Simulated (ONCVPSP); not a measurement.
# An ONCV potential for N, from input to tests

Task: generate the file, and judge it by its errors in other configurations, its logarithmic derivatives, its ghosts and its cutoff.

The numbers are computed with ONCVPSP 4.0.1.1 (patched build) (LDA (Perdew-Wang 92), scalar-relativistic, spin-unpolarised reference atom).

### 1 The design

Typed settings, in words:

| Property | Result |
| --- | --- |
| element | nitrogen (N, Z = 7) |
| type | optimised norm-conserving Vanderbilt (ONCV) |
| frozen core | [He] |
| valence charge | 5 |
| reference configuration | 2s2 2p2 (charge +1) |
| partial waves | 2s: rc 0.85 bohr, ncon 3, nbas 7, qcut 6.7 1/bohr, local; 2p: rc 1.25 bohr, ncon 3, nbas 6, qcut 11.3 1/bohr, 2 projectors, debl 2.1 Ha |
| local potential | the s channel |
| core correction | not asked for |

### 2 Generation

N.dat

```
# ATOM AND REFERENCE CONFIGURATION
# atsym  z   nc   nv     iexc    psfile
  N 7.00    1    2  -001012      upf
#
#   n    l    f
    1    0    2.00
    2    0    2.00
    2    1    2.00
#
# PSEUDOPOTENTIAL AND OPTIMIZATION
# lmax
    1
#
#   l,   rc,      ep,       ncon, nbas, qcut
    0    0.85    0.00    3    7    6.70
    1    1.25    0.00    3    6   11.30
#
# LOCAL POTENTIAL
# lloc, lpopt,  rc(5),   dvloc0
    0    5    0.85    0.00
#
# VANDERBILT-KLEINMAN-BYLANDER PROJECTORs
# l, nproj, debl
    0    0    2.30
    1    2    2.10
#
# MODEL CORE CHARGE
# icmod, fcfact, rcfact
    0    0.00    0.00
#
# LOG DERIVATIVE ANALYSIS
# epsh1, epsh2, depsh
   -3.00    5.00    0.02
#
# OUTPUT GRID
# rlmax, drl
    6.00    0.01
#
# TEST CONFIGURATIONS
# ncnf
    4
# nvcnf
#   n    l    f
    2
    2    0    2.00
    2    1    3.00
#
    2
    2    0    2.00
    2    1    1.00
#
    2
    2    0    2.00
    2    1    0.00
#
    2
    2    0    0.00
    2    1    5.00
#
```

Run with:

```bash
oncvpsp.x < N.dat > N.out
```

What the program wrote to N.out (without the consistency checks and plot data):

```text
ONCVPSP  (Optimized Norm-Conservinng Vanderbilt PSeudopotential)
scalar-relativistic version 4.0.1.1, modified

#   n    l    f        energy (Ha)
    1    0    2.00    -1.4643220E+01
    2    0    2.00    -1.1852038E+00
    2    1    2.00    -7.6502799E-01

Reference configufation results
  iterations    21
  all-electron total energy (Ha)   -5.35499663D+01

Begin loop to  construct optimized pseudo wave functions
and semi-local pseudopoentials for all angular momenta

Calculating optimized projector #   1

 for l=   0

    Fraction of norm inside rc  0.236636
    Optimizing pswf for qcut=   6.68 a_B^-1,  ecut=  22.29 Ha
    Residual kinetic energy error=  3.79D-03 Ha

    Energy error per electron        Cutoff
         Ha          eV             Ha
         0.01000     0.27211       17.93
         0.00100     0.02721       50.08
         0.00010     0.00272      179.57

   Wellstate for l =  1  n =  4
     eigenvalue =   1.3350
     asymptotic potential =   1.8350
     half-point radius =  3.6368

Calculating optimized projector #   1

 for l=   1

    Fraction of norm inside rc  0.562747
    Optimizing pswf for qcut=  11.31 a_B^-1,  ecut=  64.01 Ha
    Residual kinetic energy error=  2.00D-07 Ha

    Energy error per electron        Cutoff
         Ha          eV             Ha
         0.01000     0.27211       27.89
         0.00100     0.02721       38.21
         0.00010     0.00272       46.69
         0.00001     0.00027       53.47

Calculating optimized projector #   2

 for l=   1

    Fraction of norm inside rc  0.075841
    Optimizing pswf for qcut=  11.31 a_B^-1,  ecut=  64.01 Ha
    Residual kinetic energy error=  2.51D-07 Ha

    Energy error per electron        Cutoff
         Ha          eV             Ha
         0.01000     0.27211       25.80
         0.00100     0.02721       37.53
         0.00010     0.00272       47.06
         0.00001     0.00027       54.61

Construct Vanderbilt / Kleinmman-Bylander projectors

B matrix Hermiticity error, ll=   1
   1   2   -8.3486E-05

  Orthonormal projector coefficients -1.1352E+01 -3.2481E+00

Pseudoatom total energy   -9.120590

Diagnostic tests using Vanderbilt-Kleinman-Bylander pseudopotentials
  1 or more projectors used as specified by nproj input data

   l    rcore       rmatch      e in        delta e   norm test  slope test

   0   0.8532584   0.8791652  -1.1852038   0.0000353   1.0000268   0.9997687

   1   1.2512710   1.2892623  -0.7650280  -0.0000077   1.0000328   1.0000432
   1   1.2512710   1.2892623   1.3349720  -0.0000006   1.0001447   1.0001447

 Testing for bound ghosts
   n   l    E NL Schr. Eq   E Basis Diag.   E Cutoff

   2   1       -0.765036       -0.755111     98.12

 Testing for highly-localized positive-energy ghosts
       l    <radius>/rc     E Basis Diag.   E Cutoff

Test configuration 0

   n   l     f        eae           eps        diff
   1   0  2.0000  -14.64322031
   2   0  2.0000   -1.18520382   -1.18516854    3.53D-05
   2   1  2.0000   -0.76502799   -0.76503574   -7.75D-06

    Total energies and differences
      AE_ref= -5.35499663D+01  AE_tst= -5.35499663D+01  dif=  0.00D+00
      PS_ref= -9.12058965D+00  PS_tst= -9.12058965D+00  dif= -1.78D-14
      PSP excitation error=  1.78D-14

Test configuration 1

   n   l     f        eae           eps        diff
   1   0  2.0000  -14.02021223
   2   0  2.0000   -0.67696345   -0.67674881    2.15D-04
   2   1  3.0000   -0.26603821   -0.26639987   -3.62D-04

    Total energies and differences
      AE_ref= -5.35499663D+01  AE_tst= -5.40545669D+01  dif= -5.05D-01
      PS_ref= -9.12058965D+00  PS_tst= -9.62553899D+00  dif= -5.05D-01
      PSP excitation error=  3.49D-04

Test configuration 2

   n   l     f        eae           eps        diff
   1   0  2.0000  -15.45785262
   2   0  2.0000   -1.79689495   -1.79502330    1.87D-03
   2   1  1.0000   -1.38248897   -1.37858900    3.90D-03

    Total energies and differences
      AE_ref= -5.35499663D+01  AE_tst= -5.24852504D+01  dif=  1.06D+00
      PS_ref= -9.12058965D+00  PS_tst= -8.05730913D+00  dif=  1.06D+00
      PSP excitation error=  1.44D-03

Test configuration 3

   n   l     f        eae           eps        diff
   1   0  2.0000  -16.44732555
   2   0  2.0000   -2.49138995   -2.48148833    9.90D-03

    Total energies and differences
      AE_ref= -5.35499663D+01  AE_tst= -5.07517974D+01  dif=  2.80D+00
      PS_ref= -9.12058965D+00  PS_tst= -6.33343618D+00  dif=  2.79D+00
      PSP excitation error=  1.10D-02

Test configuration 4

   n   l     f        eae           eps        diff
   1   0  2.0000  -14.07054543
   2   1  5.0000   -0.29406316   -0.29442133   -3.58D-04

    Total energies and differences
      AE_ref= -5.35499663D+01  AE_tst= -5.32294020D+01  dif=  3.21D-01
      PS_ref= -9.12058965D+00  PS_tst= -8.80330912D+00  dif=  3.17D-01
      PSP excitation error=  3.28D-03
```

Wall time 1.9 s (1 thread of Neoverse-N1, shared host).

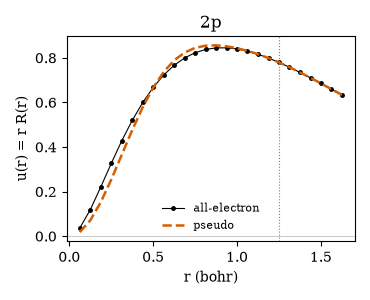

Bound waves of the atom and their pseudo partners (2p), with the matching radii dotted. The curves join 26 sampled radii.

### 3 The configuration tests of the same run

Excitation and ionisation energies from 2s2 2p2, with the error of the potential.

```csv
valence configuration,charge,ΔE all-electron (eV),error AE − PS (meV)
2s2 2p3,0,-13.731,+9.5
2s2 2p1,+2,28.973,+39
2s2 2p0,+3,76.142,+299
2s0 2p5,0,8.723,+89
```

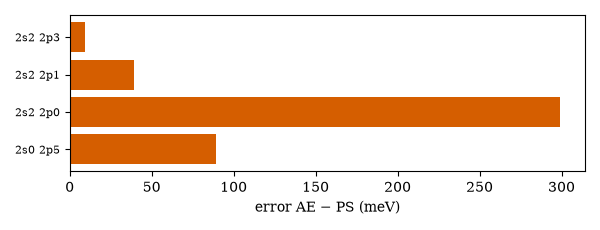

Error of the potential in each test configuration.

### 4 Does it scatter like the atom?

Taken from the files of the generation run. The phase is arctan(r·R′/R) of the radial function R, unwrapped, with energies in Ha. A pole is an energy at which the radial function vanishes at the test radius. The pseudo phase is shifted by a multiple of π to meet the all-electron one at the reference energy. Levels narrower than the energy grid can be missing from the poles. The last column is the largest difference on the grid between −0.5 and +0.5 Ha.

| channel | radius (bohr) | reference (Ha) | poles AE | poles PS | window around the reference with phases within 0.05 rad (Ha) | largest difference near zero (rad) |
| --- | --- | --- | --- | --- | --- | --- |
| s | 0.86 | -1.19 | none | none | the whole range | 0.005 |
| p | 1.27 | -0.77 | 0.90 | 0.90 | the whole range | 0.000 |

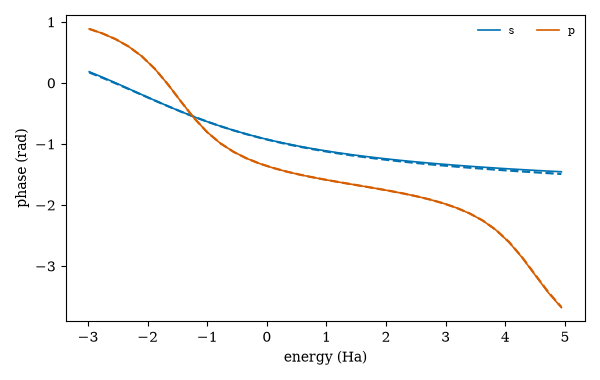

Phases by channel: all-electron solid, pseudo dashed.

### 5 Convergence and ghost test

Read off the output, the cutoffs (Ha) at which the residual kinetic energy of the hardest occupied pseudo-wave falls to 1 and 0.1 mHa per electron: 50 Ha and 180 Ha.

The program's own ghost test: no bound ghost flagged; no localised positive-energy state flagged.

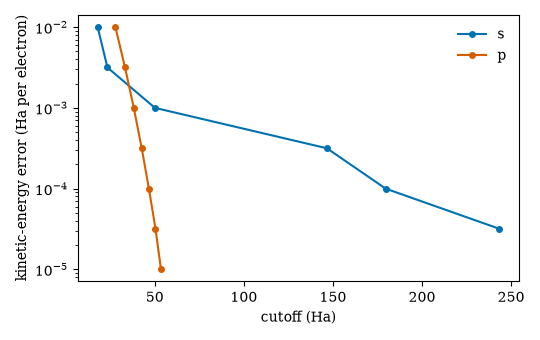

Convergence profile of the first projector's wave in each channel.

### 6 Outcome

| quantity | value |
| --- | --- |
| cutoffs for 1 and 0.1 mHa per electron, occupied waves | 50 Ha and 180 Ha |
| bound ghosts | none found |
| GHOST(+) flags | none at low energy |
| largest test error (AE − PS) | +299 meV, for 2s2 2p0 |
| largest phase difference near zero energy, channels read | 0.005 rad |

In words: The worst unpolarised test, 2s2 2p0, is off by 299 meV on 76.1 eV; by total energies transferability rates as poor. That test lies far up in energy; among those under 40 eV, nearer to bonding, the largest error is 89 meV. It counts as hard, with 50 Ha needed at the looser tolerance. The tighter tolerance needs 180 Ha, and converged work needs a cutoff nearer that. At the looser tolerance the 2s wave is the slowest; 2p needs 38 Ha. The program's ghost test flags no bound state. Near zero energy the phases of the channels with partial waves agree within 0.005 rad. All of this concerns the isolated atom, not yet a solid.
